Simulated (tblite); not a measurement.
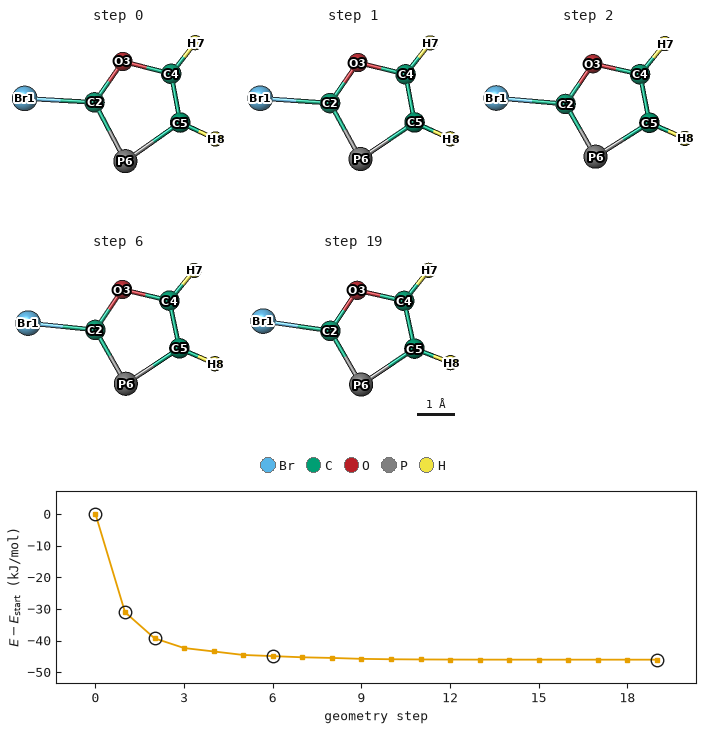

Frames of a relaxation of C$_{3}$H$_{2}$BrOP, marked on the history of the run. Style: ball-and-stick. Shown face on.

Theory: tblite 0.8.0, GFN2-xTB geometry optimisation, gas phase. 

**What happens along the run?**

The largest move after the best rigid fit is that of Br1, 0.13 Å. By element the largest moves are Br 0.13 Å, O 0.08 Å, P 0.08 Å, C 0.07 Å, H 0.07 Å. Some distances before and after: C2–P6 1.847 → 1.721 Å, C5–P6 1.846 → 1.769 Å, Br1–C2 1.934 → 1.879 Å, O3–C4 1.379 → 1.335 Å. Bond angles that change, for instance: Br1–C2–P6 121.4° → 128.6°, Br1–C2–O3 121.1° → 114.7°, P6–C5–H8 119.5° → 124.5°. After 19 geometry steps the energy has fallen by 46.0 kJ/mol. From step 0 to 1: P6 moves most (0.06 Å), energy −31.0 kJ/mol. From step 1 to 2: P6 moves most (0.06 Å), energy −8.26 kJ/mol. From step 2 to 6: Br1 moves most (0.06 Å), energy −5.63 kJ/mol. From step 6 to 19: Br1 moves most (0.06 Å), energy −1.13 kJ/mol.

The GFN2-xTB geometry optimisation behind this (8 atoms in its input) took 0.1 s of wall time on one thread of Arm Neoverse V1, with a peak memory of 0.18 GiB. The host was shared, so the time is rough.
